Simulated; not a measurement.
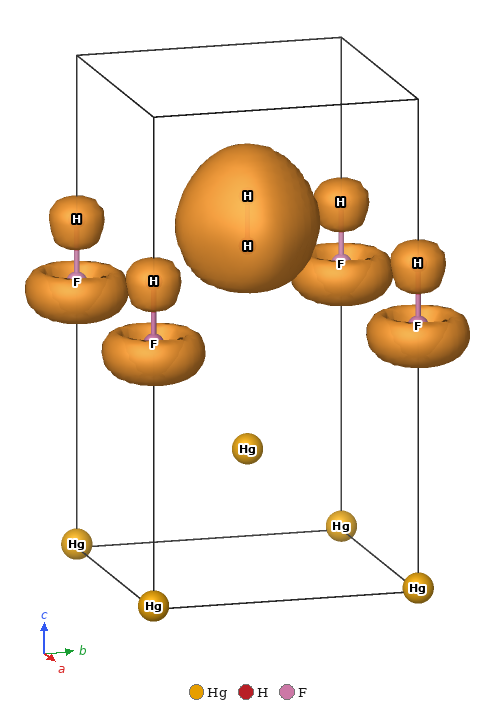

Hg2H3F. Isosurface of the ELF at 0.8 (orange), seen slightly off an axis. Core shells and regions of very low density are left out. Sticks mark near contacts.

Space group P4mm; a generated structure, not necessarily the stable one; changed on purpose from its base cell (volume × 0.91, shape and atoms relaxed).

The calculation used an electronic-structure code, DFT PBE, scalar-relativistic, plane waves, PAW.

In a PAW calculation such maps are meaningful between the atoms, not at the nuclei.

### Identify the bonds, lone pairs and shells in this picture.

At this value the surface marks out two regions around hydrogen nuclei and one region wrapped around F (its valence shell), counted in one cell of 6 atoms. Regions shared between cells count once.

Values along some short contacts:
H–H (0.75 Å): the ELF peaks at about 1 between the atoms. F–H (0.95 Å): the ELF climbs to about 0.95 towards the hydrogen, as it does in any bond to H: an ordinary covalent bond to hydrogen.

Cost: the PBE fixed-volume relaxation behind this (6 atoms in its input) took 57 s (wall time) on one thread of Intel Xeon Platinum 8488C (Sapphire Rapids), with a peak memory of 0.46 GiB. The host was shared, and the program was a development build.
